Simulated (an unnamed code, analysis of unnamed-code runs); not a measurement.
**Vibrations at NVH in C (Fd-3m)**

Aim: the vibrational modes that NVH brings to C (Fd-3m) at charge −1. Model: a cell of 64 host atoms with 1 site emptied, 1 N put on a site of the host and 1 H added, relaxed beforehand.

Main program and level: unnamed code; plane-wave PAW DFT, r2SCAN; finite-displacement force constants among the atoms nearest to a defect, the others at rest.

## (1) The structure

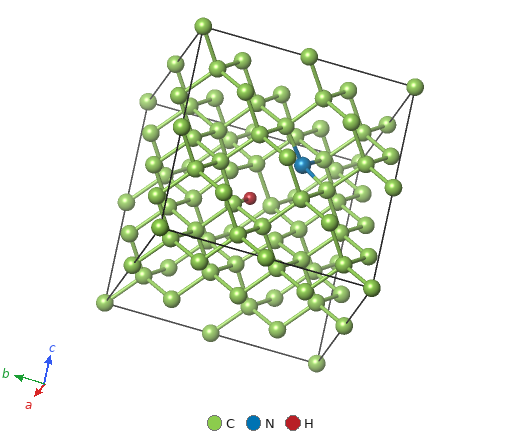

Start, viewed from a free direction; carbon green, nitrogen blue, hydrogen red. Bonds to atoms that aren't drawn are left out. Some periodic images of atoms are drawn too.

The cell holds 64 atoms: 62 C, 1 N and 1 H. Cell: a = 7.121 Å, b = 7.121 Å, c = 7.121 Å, α = 90.0°, β = 90.0°, γ = 90.0°. It derives from C (space group Fd-3m). Nearest the centre at fractional (0.500, 0.500, 0.500): H64 at 0.59 Å, C23 at 1.66 Å, C38 at 1.66 Å, C60 at 1.67 Å, N16 at 1.70 Å, C34 at 2.48 Å, C57 at 2.49 Å, C44 at 2.51 Å. The cell carries charge −1.

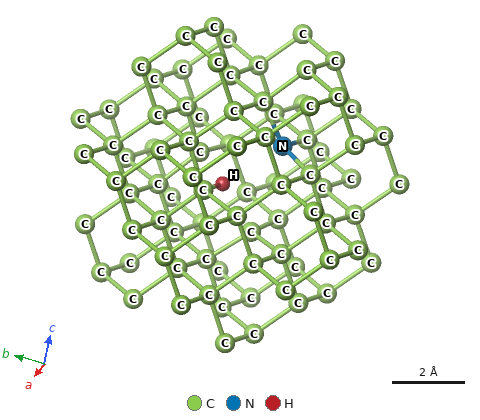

The atoms within 5 Å of the centre.

The cell's shortest repeat is 7.1 Å.

## (2) Vibrational modes, charge −1, moment 1

Displacing only the atoms next to the defect is far cheaper than the whole cell and serves for modes that stay there; each atom costs up to six self-consistent solves.

The 11 atoms nearest to the defect's starting centre are displaced in turn, the others stay at rest.

The choice cuts a shell of neighbours at 2.52 Å, so modes on the outermost atoms depend on the cut, which can also split degenerate modes.

phon.qm1_M1/input.yaml reads:

```yaml
crystal:
  lattice:
    - [7.1205178, 0.0, 0.0]
    - [0.0, 7.1205178, 0.0]
    - [0.0, 0.0, 7.1205178]
  atoms:
    - { symbol: C, position: [-0.00035013714, 0.00084156945, 0.00036496184] }
    - { symbol: C, position: [0.00051634115, 0.25082241333, 0.2511061835] }
    - { symbol: C, position: [0.25007360578, 0.00239737051, 0.2510480244] }
    - { symbol: C, position: [0.25012901633, 0.25085426909, 0.00149714055] }
    - { symbol: C, position: [0.12521597564, 0.12629272777, 0.12601349752] }
    - { symbol: C, position: [0.1260445406, 0.37745459375, 0.37692208481] }
    - { symbol: C, position: [0.37625739597, 0.12824881703, 0.3776106076] }
    - { symbol: C, position: [0.37531853604, 0.3771819534, 0.12653306676] }
    - { symbol: C, position: [0.00012269093, 0.00094644821, 0.50028437078] }
    - { symbol: C, position: [-0.0012837043, 0.25075680756, 0.75044577552] }
    - { symbol: C, position: [0.25012671964, -0.00029116458, 0.75035121116] }
    - { symbol: C, position: [0.24941038515, 0.25099006329, 0.50586091125] }
    - { symbol: C, position: [0.1234959956, 0.1243379609, 0.62555371812] }
    - { symbol: C, position: [0.12349207431, 0.37564759798, 0.87686839304] }
    - { symbol: C, position: [0.3750998569, 0.12451086635, 0.87670235519] }
    - { symbol: "N", position: [0.36157629596, 0.36339181177, 0.63780651042] }
    - { symbol: C, position: [0.00012775929, 0.50092073792, 0.00026384723] }
    - { symbol: C, position: [-0.00063587553, 0.75107032197, 0.25013267339] }
    - { symbol: C, position: [0.24800484333, 0.50306036521, 0.24873378915] }
    - { symbol: C, position: [0.25007049204, 0.75015300051, -0.00118258382] }
    - { symbol: C, position: [0.12382823445, 0.62538100519, 0.12387595771] }
    - { symbol: C, position: [0.12382007566, 0.8773374229, 0.37582016813] }
    - { symbol: C, position: [0.36579231183, 0.63478967058, 0.36641714904] }
    - { symbol: C, position: [0.37579916895, 0.87740928388, 0.12379700604] }
    - { symbol: C, position: [-0.00054019153, 0.50099484032, 0.50021070973] }
    - { symbol: C, position: [0.00051536721, 0.75010343396, 0.75038815879] }
    - { symbol: C, position: [0.24941630058, 0.49534480757, 0.75021294971] }
    - { symbol: C, position: [0.24799261375, 0.75248559778, 0.49814065398] }
    - { symbol: C, position: [0.12604531164, 0.62428077437, 0.62375362639] }
    - { symbol: C, position: [0.12522452342, 0.87519135577, 0.87491472931] }
    - { symbol: C, position: [0.37626448685, 0.62359947848, 0.87296061745] }
    - { symbol: C, position: [0.37531613396, 0.87468020103, 0.62402873247] }
    - { symbol: C, position: [0.49997807467, 0.00107319409, 0.00013985983] }
    - { symbol: C, position: [0.50185618898, 0.25424211216, 0.25341178067] }
    - { symbol: C, position: [0.74974363477, 0.00074593747, 0.25069549972] }
    - { symbol: C, position: [0.74880944947, 0.25126981936, -0.00070718938] }
    - { symbol: C, position: [0.62441025747, 0.12562166465, 0.12475902066] }
    - { symbol: C, position: [0.63806952158, 0.36720669565, 0.36663856183] }
    - { symbol: C, position: [0.87642316823, 0.12446601973, 0.37635030499] }
    - { symbol: C, position: [0.87622331925, 0.37690958456, 0.12379707868] }
    - { symbol: C, position: [0.49988803811, 0.00107019271, 0.50017213018] }
    - { symbol: C, position: [0.49425612531, 0.25142928331, 0.7497832829] }
    - { symbol: C, position: [0.748818056, 0.00190974532, 0.74993556572] }
    - { symbol: C, position: [0.74976830014, 0.25208747963, 0.49811609906] }
    - { symbol: C, position: [0.62284630593, 0.12811787406, 0.62375656854] }
    - { symbol: C, position: [0.62284607292, 0.37745048895, 0.87309041945] }
    - { symbol: C, position: [0.87399023735, 0.12612512044, 0.87508578975] }
    - { symbol: C, position: [0.87432611131, 0.37613013185, 0.62508183319] }
    - { symbol: C, position: [0.49989074675, 0.50103845363, 0.00013902317] }
    - { symbol: C, position: [0.49792954955, 0.75268875681, 0.24852691934] }
    - { symbol: C, position: [0.74996949536, 0.49915977432, 0.25104785524] }
    - { symbol: C, position: [0.74975040203, 0.75051024603, 0.00046434277] }
    - { symbol: C, position: [0.62414715693, 0.62567947829, 0.12586219449] }
    - { symbol: C, position: [0.6241453726, 0.87534684398, 0.375528027] }
    - { symbol: C, position: [0.87471574423, 0.6259192224, 0.37528882404] }
    - { symbol: C, position: [0.87448034182, 0.87578298558, 0.12542723538] }
    - { symbol: C, position: [0.50186580256, 0.74780366341, 0.7469730839] }
    - { symbol: C, position: [0.74977080436, 0.50309380471, 0.7491201339] }
    - { symbol: C, position: [0.74996627141, 0.75015549743, 0.50204992678] }
    - { symbol: C, position: [0.63805483931, 0.63454835043, 0.63398175804] }
    - { symbol: C, position: [0.62440961781, 0.87645088194, 0.87558387337] }
    - { symbol: C, position: [0.87642576555, 0.6248539371, 0.87674059675] }
    - { symbol: C, position: [0.87622299551, 0.87740384453, 0.62429116527] }
    - { symbol: H, position: [0.45357642262, 0.54950309978, 0.45181194591] }
  host:
    repeats: [2, 2, 2]
    atoms:
      - { symbol: C, position: [0.0, 0.0, 0.0] }
      - { symbol: C, position: [0.0, 0.5, 0.5] }
      # ... 6 more atoms of the perfect host
total_charge: -1
basis:
  ecutwfc: 500
  xc_grid: 2
hamiltonian:
  xc: r2scan
kpoints:
  mp_grid: { grid: [1, 1, 1] }
magnetization:
  spin_polarized: true
  initial_magnetization: 1
  spin_locking: { lock_magnetization: hard }
scf:
  occupations: { method: fermi_dirac, width: 0.01 }
  max_iter: 60
output: {}
checkpoint:
  read: "../qm1_M1.relax_smeared.run"
  write: "../phon.qm1_M1.run"
  compress: false
  write_wavefunctions: false
  write_every: 100000
phonons:
  supercell: [1, 1, 1]
  displaced_sites: [15, 22, 33, 37, 41, 43, 50, 56, 57, 59, 63]
```

Started as:

```
$ dft run input.yaml --threads 4 --pin off --max-ram 8478MiB --backend cpu --events-out ev --progress --plain --runs-dir out
```

Numbers of over 12 decimals in the logs are rounded to 6 here.

Log:

```text
[... repeated set-up lines and file paths are left out, and long positions are rounded to six places ...]
Warning: basis.xc_grid 2: finite-displacement phonons take 5 at the least, and a number is run as typed, so the frequencies can be off [figures from the program's tests cut]
Warning: This run holds its total moment fixed (magnetization.spin_locking.lock_magnetization: hard) and mixes its density by anderson or broyden (scf.mixing.algorithm, typed or taken by auto). [...]
Engine: dft, aarch64-unknown-linux-gnu
Pseudopotentials: kind: paw
Pseudopotential: C, paw, valence charge 4, recommended cutoff 500 eV (meta_gga), C.paw
Pseudopotential: N, paw, valence charge 5, recommended cutoff 500 eV (meta_gga), N.paw
Pseudopotential: H, paw, valence charge 1, recommended cutoff 500 eV (meta_gga), H.paw
Functional definition: r2SCAN
  parameter k0 = 0.174
  parameter k1 = 0.065
  parameter a1 = 4.9479
  exchange = r2scan_x(k0 = k0, k1 = k1, a1 = a1)
  correlation = r2scan_c
Crystal: 64 atoms, lattice volume = 361.023 Å³
Basis set: ecut = 500 eV, 9093 PW (Γ), exchange–correlation on 108×108×108 points (8 copies of the dense FFT grid, shifted against one another)
Bands: 192, of which v1, the nominal top of the filled ones, is band 128 counted from 1 (127 counted from 0)
Symmetry: 1 space group operations
k-points: 1
Non-local potential: C, projectors of the file, l = 0: 2, l = 1: 2, l = 2: 1
Non-local potential: N, projectors of the file, l = 0: 2, l = 1: 2, l = 2: 1
Non-local potential: H, projectors of the file, l = 0: 2, l = 1: 1
PAW form: soft (Blöchl's): semilocal exchange-correlation on the pseudo side does not see the compensation charge
PAW frozen core: C, regenerated for the run's functional (the file was generated under x = pbe(κ = 0.804, μ = 0.219515), c = pbe(β = 0.066725))
PAW frozen core: N, regenerated for the run's functional (the file was generated under x = pbe(κ = 0.804, μ = 0.219515), c = pbe(β = 0.066725))
PAW one-centre angular grid: C, 302 points (default); XC on 239 of its mesh's 2573 points in the sphere
PAW one-centre angular grid: N, 302 points (default); XC on 160 Gauss nodes
PAW one-centre angular grid: H, 302 points (default); XC on 160 Gauss nodes
Initial density: read from a saved state, or passed on in memory by an earlier SCF of this step, an earlier step, the calling program or the single point that the run made first
Stability of the state it starts from, as read at its close in the collinear treatment: not read, because the mixer in use, unlike msr1, does not test its closes by its own steps (another_mixer); its run was given moments
Starting moments: Σ|m| = 1 μB on 64 of 64 sites; this step starts from the density that it was given
Initial wavefunctions: those read from a saved state, or passed on in memory by an earlier step or the calling program
Functional: x = r2scan, c = r2scan; τ floored in thin density (d = 2e-4 eV/Å³)
iter 1 solved again at ethr=1.00e-12 eV; its pass at ethr=3.10e-3 eV (dr2=1.99e-9 eV) is discarded
SCF iter   1: F=—  HF=-15971.831287 eV  |F-HF|=—  |Δ(HF+E_count)|=         —  Δρ=4.77e-7 (↑4.04e-7 ↓4.77e-7)  dr2=1.99e-9  dr2_τ=1.63e-11  dr2_m=2.81e-11  M=1.000 μB ∫|m|=1.271 μB  β_m=1.20  ethr=1.00e-12  ⟨swp⟩=2.0  Hψ=1307  notcnv=0
preconditioner: auto → Resta (q_TF=auto, 2.575 Å⁻¹)  ε∞=4.0  [insulator: Δε(μ)=1.373 eV  Ē_g=18.160 eV  σ=0.010 eV  W_gap=1.00  n_scr=92 (ndim 8)  ℏωp=31.2 eV  f_vac=0.000  D(μ)=0.00/eV (n_scr^D=0)  ε∞_Penn≈4.0]
spin=Collinear: Resta preconditioning applied to the charge; magnetization (m = ρ↑ − ρ↓) channel mixes plain (no charge-response kernel on spin).
SCF iter   2: F=—  HF=-15971.831287 eV  |F-HF|=—  |Δ(HF+E_count)|=  1.75e-10  Δρ=3.32e-7 (↑3.14e-7 ↓3.32e-7)  dr2=1.05e-9  dr2_τ=8.60e-12  dr2_m=2.85e-12  M=1.000 μB ∫|m|=1.271 μB  β_m=1.20  ethr=1.00e-12  ⟨swp⟩=2.0  Hψ=390  notcnv=0  κ⁻¹=1.0e0(r=1)
[...]
SCF 67 converged in 12 iterations: F = -15971.831139 eV  dr2 = 2.24e-12
[...]
SCF 68 converged in 7 iterations: F = -15971.831153 eV  dr2 = 1.36e-12
SCF converged after 2 iterations
Stability not checked: this state was not tested for a lower state beside it, because the mixer in use, unlike msr1, does not test its closes by its own steps (another_mixer; see scf.mixing.algorithm and scf.lower_state_search)
Magnetization: 1.0000 μB (128.0000 up, 127.0000 down)
Absolute magnetization: 1.2718 μB (∫|ρ↑−ρ↓|, with the PAW one-centre terms)
Spin contamination: 0.0096 ħ² per cell (⟨S²⟩ above its minimum at these occupations)
Per-site moments (μB) at R_I (Å): [(0.000557388, 0.636418), (-0.00117955, 0.634777), (-0.000469773, 0.633874), [... 61 left out ...]
Free energy (F): -15971.831287 eV
Harris-Foulkes:  -15971.831287 eV  (|F-HF|=7.28e-12)
Internal energy: -15971.831287 eV  (E = F + TS)
E sigma→0 (E₀):  -15971.831287 eV
Fermi energy:    15.607635 (↑ 16.295011, ↓ 15.584575) eV
--- Per-component energies (eV) ---
  E_band       = 937.287105
  E_kinetic    = 5922.736361
  E_local      = -4114.533485  (includes V_loc(G=0)·N_el)
  E_nonlocal   = 1681.883027
  E_hartree    = 942.469795
  E_xc         = -3055.553877
  E_vxc        = -4225.842672  (∫ρ·V_xc dr)
  E_paw        = -6380.206019  (= ΣΔE_a)
  E_vpaw       = -435.725864  (= ΣTr[D̂ρ^β])
  E_aug_tail   = -0.000215  (compensation charges beyond the density's cutoff)
  E_vtau       = 223.830357  (kinetic-family band-sum trace: ∫τ·v_τ [+ j·A + Jᵃ·Aᵃ] dr)
  E_ewald      = -10967.061337
  E_core_change = -1.565536  (= ΣΔE_core)
  E_smearing   = -0.000000  (= −TS)
  E_closure    = -0.000000  (closes the sum)
  E_deformation_potential = -21.395444  (in the stress; not in F)
  Σ components = -15971.831287   (vs F -15971.831287, Δ=0.00e0)
--- Forces (eV/Å), atoms counted from 1 ---
  atom   1  C     -0.00159418     0.00123623    -0.00067281
  atom   2  C      0.00160069    -0.00116336    -0.00011421
  [... 13 atoms left out ...]
  atom  16  N     -0.00200797    -0.00408694     0.00572449
  [... 6 atoms left out ...]
  atom  23  C      0.00029492     0.00083010     0.00421507
  [... 10 atoms left out ...]
  atom  34  C      0.00153501    -0.00374476    -0.00160820
  [... 3 atoms left out ...]
  atom  38  C     -0.00113296     0.00229699     0.00452031
  [... 3 atoms left out ...]
  atom  42  C     -0.00099527     0.00169404    -0.00374172
  [... 1 atom left out ...]
  atom  44  C      0.00236838    -0.00303939    -0.00172875
  [... 12 atoms left out ...]
  atom  57  C     -0.00042157    -0.00043700     0.00125538
  atom  58  C      0.00145593     0.00159158     0.00289485
  [... 1 atom left out ...]
  atom  60  C     -0.00027628    -0.00102788     0.00078398
  [... 3 atoms left out ...]
  atom  64  H     -0.00347226    -0.00038289    -0.00333016
  max |Σ_I F_I| component: 3.26e-3 eV/Å
--- Band table (eV) ---
  k-point 0 ↑: bands = ["-9.7594", "-8.1371", "-7.3479", "-7.3356", [... 184 left out ...] "24.4321", "24.5089", "24.5141", "24.5648"]
  k-point 0 ↓: bands = ["-9.7475", "-8.1298", "-7.3377", "-7.3259", [... 184 left out ...] "24.4581", "24.5410", "24.5446", "24.5951"]
--- Phonons: 66 displaced members + reference (amplitude 0.0025 Å, Σ member SCF iterations 595) ---
  symmetry images taken by strict's conditions (phonons.symmetry_images: auto; settled by no image being taken that strict refuses)
  force constants formed among 11 of 64 sites (N 15, C 22, C 33, C 37, C 41, C 43, C 50, C 56, C 57, C 59, H 63); the other 53 at rest. The modes move the named sites alone.
  the frequencies, the zero-point energy and the sums are of the block with the acoustic sum rule laid on its rows. Row sums over every site: 2.0e-1 eV/Å² at the most
  transpose residual: 2.8e-4 eV/Å²
  largest component of a force at the reference: 5.7e-3 eV/Å on a named site, 3.4e-3 eV/Å on a site at rest
  frequencies among the named sites at Γ of the cell (cm⁻¹): 614.35 635.63 671.97 706.95 708.55 733.33 793.73 854.81 870.99 883.83 920.52 941.21 946.29 953.38 966.03 969.44 971.32 987.00 1015.17 1066.06 1072.21 1079.07 1084.60 1103.25 1111.58 1122.55 1212.19 [...]
  unstable modes among the named sites: 0
  frequencies as built, with no sum rule (cm⁻¹): 615.22 635.45 671.56 708.18 709.49 734.11 793.58 854.69 870.86 883.72 920.56 941.18 946.20 953.48 965.76 969.35 971.08 987.09 1015.13 1066.13 1072.25 1079.10 1084.61 1103.30 1111.62 1122.61 1212.31 1265.68 [...]
  zero-point energy: 2.155889 eV/cell   skipped modes (ω ≤ 0): 0
  not written: the harmonic force-constant file, the file of eigenvectors (these modes' are written with the force constants), the density of states and the dispersion, which are of every site
```

Run time: 10 min. Hardware: 4 threads of Arm Neoverse V2, shared host; peak memory 0.97 GiB.

Frequencies (cm⁻¹): 614, 636, 672, 707, 709, 733, 794, 855, 871, 884, 921, 941, 946, 953, 966, 969, 971, 987, 1015, 1066, 1072, 1079, 1085, 1103, 1112, 1123, 1212, 1265, 1281, 1308, 1345, 1369, 3213.

The highest modes, neighbours within 0.3 cm⁻¹ together, with the atoms that hold the largest share of the mass-weighted motion:

```
mode (cm⁻¹)  modes  mostly on  share
       3213      1        H64   0.93
       1369      1        H64   0.83
       1345      1        H64   0.80
       1308      1  4 C atoms   0.99
       1281      1  3 C atoms   1.00
       1265      1  4 C atoms   1.00
       1212      1  3 C atoms   0.99
       1123      1        C42   0.57
       1112      1        C42   0.62
       1103      1  6 C atoms   0.96
       1085      1  5 C atoms   0.94
       1079      1  6 C atoms   0.99
```

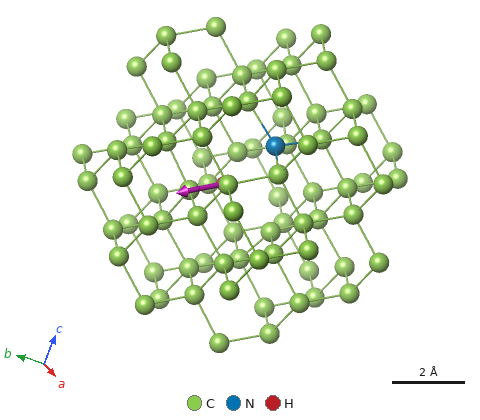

Displacements in the mode at 3213 cm⁻¹; arrows are exaggerated. H lies hidden behind other atoms in this view.

The same force constants with one atom's mass changed (harmonic; one of equivalent atoms and modes; a selection: the three modes with most weight on each atom were tried, and rows pass where the shift fits the atom's share). 0.113 u is the muon, whose zero-point motion makes the harmonic value poor.

```
atom  mass (u)  new mass (u)  mode (cm⁻¹)  with the new mass (cm⁻¹)  old over new
 C38    12.011        13.003         1308                      1282         1.020
 C38    12.011        13.003         1265                      1240         1.020
 C23    12.011        13.003          966                       935         1.033
 C23    12.011        13.003          884                       854         1.035
 C38    12.011        13.003          614                       598         1.028
 C38    12.011        14.003         1265                      1220         1.037
 C23    12.011        14.003          884                       829         1.066
 C38    12.011        14.003          614                       580         1.058
 H64     1.008         0.113         3212                      9276         0.346
 H64     1.008         2.014         3212                      2362         1.360
 H64     1.008         2.014         1345                      1116         1.206
 H64     1.008         3.016         3212                      2009         1.599
```

## (3) Outcome

| Property | Result |
| --- | --- |
| atoms displaced | 11 |
| highest modes | 3213, 1369, 1345, 1308 cm⁻¹ |
| highest mode lies on | H64, share 0.93 |

**Reading.** The highest mode among the displaced atoms lies at 3213 cm⁻¹, with a share of 0.93 on H64. More than 3 % above the host's highest zone-centre mode (1299 cm⁻¹, from a linear-response run of the host's unit cell, which may be at another functional or a lower cutoff, so it is good to some per cent) lie 3213 cm⁻¹ (H64), 1369 cm⁻¹ (H64), 1345 cm⁻¹ (H64). A mode above the host's spectrum can't spread into the crystal, and holding atoms can only lower the highest mode, so that one is local unless the host has higher modes off the zone centre. In the relaxed cell the nearest neighbours of H64 are C23 at 1.06 Å, C60 at 1.94 Å and C38 at 1.94 Å. Deuterium moves the 3212 cm⁻¹ mode to 2362 cm⁻¹, a ratio of 1.360 against √2 = 1.414 for a hydrogen on a fixed wall. These values are harmonic: anharmonicity lowers a free stretch of hydrogen by some per cent, and for hydrogen in a short hydrogen bond or a bridge it is much larger. Limits: harmonic modes at zero temperature, the far atoms held, one cell of 64 atoms sampled at the zone centre, and r2SCAN's own bond lengths, which move frequencies by a few per cent. The run warns that the grid of the exchange–correlation energy is coarse for finite displacements.

[Logs are printed without paths, hosts, clocks, repeated set-up lines and the standing remarks that a program may print on its own settings, such as how far it seeks lower states.]

[Hosts, paths, dates, database ids (printed as entryN), source tags and the programs' standing remarks are cut or masked in the printed files.]

[For some hosts the program warned that the k-mesh of the response run may be too coarse for force constants and the static dielectric constant; such warnings are not shown here.]
